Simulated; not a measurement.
# States layer by layer in N/W(100)

The density of states of N/W(100), projected onto the atoms of each layer (PBE, 6 × 6 k-points in the plane). Symbols along the top name the layers, the dashed line is the Fermi level. The brightest or darkest 1 % of values share one colour.

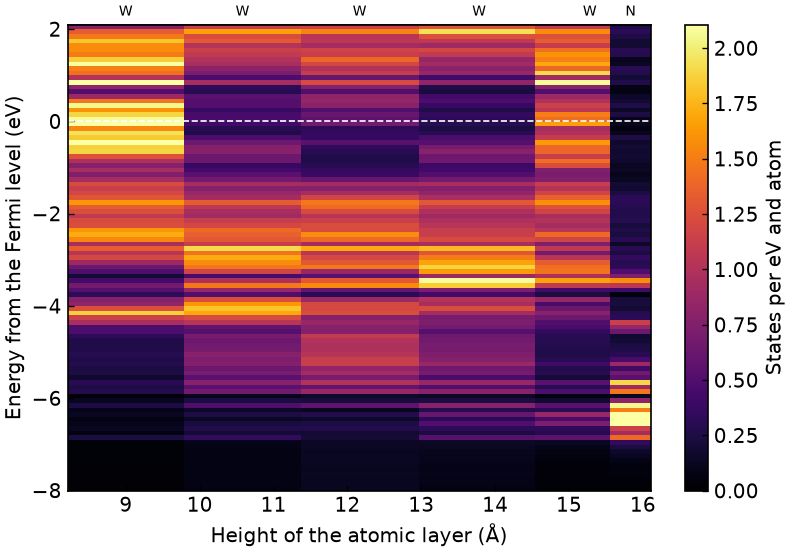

The filled N states in this window gather around −6.5 eV: 49 % of them lie within 0.75 eV of it. Within 1 eV of the Fermi level the W layer at 9.0 Å has the most states, 1.60 per eV and atom, and the N layer at 15.8 Å (one atom a cell, where full layers have four) the fewest, 0.16. There is one N atom to 39.9 Å² of surface. N sits on the upper face alone, in hollows; whether it would rather sit elsewhere isn't told here. The lower face is bare. Only some of the empty bands were computed, so the map stops below the last of them and may lack states near its top. Spin–orbit coupling is left out.

The run (relaxation of atoms and DOS, PBE, W20N, 21 atoms, k-mesh 6×6×1, cutoff 420 eV) took 4.1 min on 4 threads of Intel Xeon Platinum 8259CL at 2.50GHz (Skylake/Cascade Lake), shared host.
